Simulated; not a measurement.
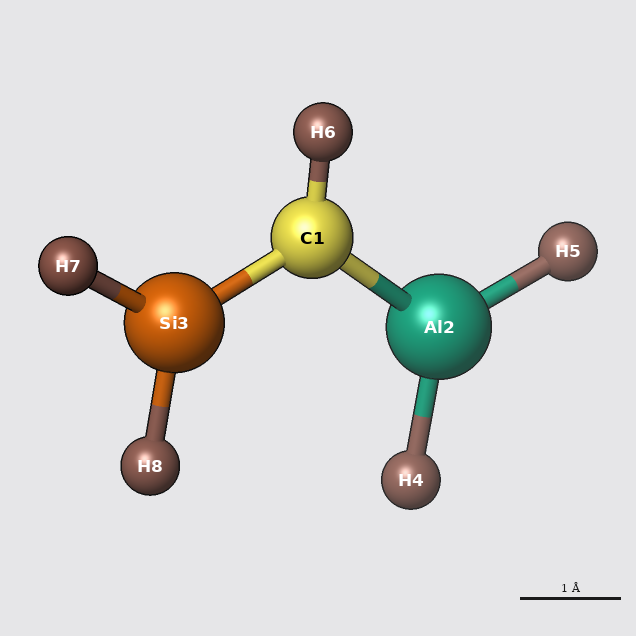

The atoms are numbered. The geometry was computed by an optimisation with PBE-D4/def2-SVP. No frequency run is at hand to confirm it as a minimum.

Give the bond lengths.

| bond | length (Å) |
| --- | --- |
| C1–Al2 | 1.927 |
| C1–Si3 | 1.730 |
| C1–H6 | 1.106 |
| Al2–H4 | 1.604 |
| Al2–H5 | 1.602 |
| Si3–H7 | 1.503 |
| Si3–H8 | 1.498 |

The run behind this (8 atoms in its input) took 25 s (wall time) on 2 threads of Arm Neoverse V1. The host was shared, and the program was a development build.
